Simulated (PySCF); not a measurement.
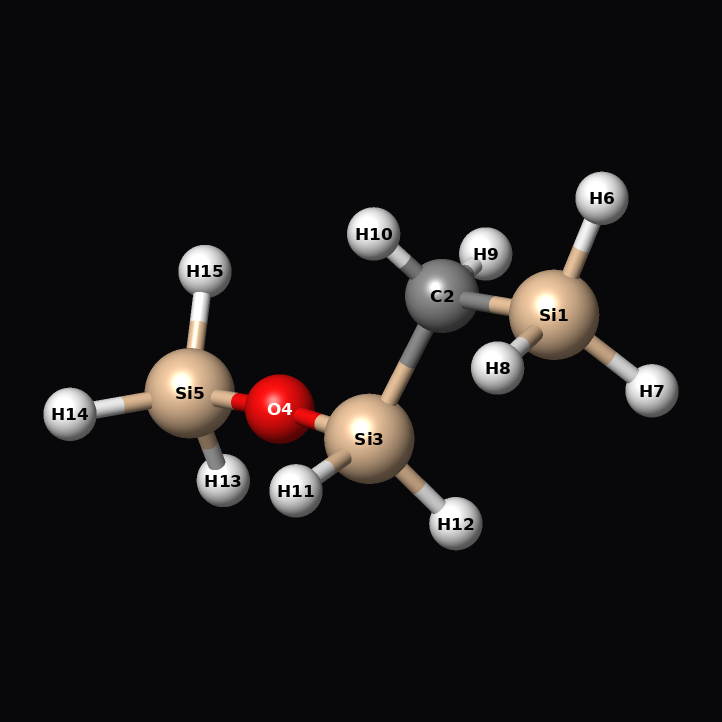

Every bond is drawn as one stick. Computed geometry: GFN2-xTB optimisation. No frequency run is at hand to confirm it as a minimum. Level of theory: PBE0/pcSseg-1 (PySCF 2.14.0).

List the Mayer bond orders of Si1–C2, Si1–H6, Si1–H7, Si1–H8, C2–Si3, C2–H9, C2–H10, Si3–O4, Si3–H11, Si3–H12, O4–Si5, Si5–H13, Si5–H14, Si5–H15.

| bond | Mayer order | length (Å) |
| --- | --- | --- |
| Si1–C2 | 0.93 | 1.894 |
| Si1–H6 | 0.95 | 1.467 |
| Si1–H7 | 0.95 | 1.464 |
| Si1–H8 | 0.94 | 1.464 |
| C2–Si3 | 0.90 | 1.894 |
| C2–H9 | 0.94 | 1.091 |
| C2–H10 | 0.94 | 1.091 |
| Si3–O4 | 0.94 | 1.621 |
| Si3–H11 | 0.93 | 1.464 |
| Si3–H12 | 0.93 | 1.464 |
| O4–Si5 | 0.94 | 1.615 |
| Si5–H13 | 0.92 | 1.462 |
| Si5–H14 | 0.92 | 1.462 |
| Si5–H15 | 0.92 | 1.462 |

The geometry is semi-empirical. Around Si such bond lengths and angles can be off by a tenth of an ångström or more and by several degrees, and values that hang on the shape move with them.

Cost: a run of the PBE0/pcSseg-1 NMR shielding calculation behind this (15 atoms in its input) took 22 s on one thread of Arm Neoverse V1, with a peak memory of 0.73 GiB. The host was shared, so the time is rough.
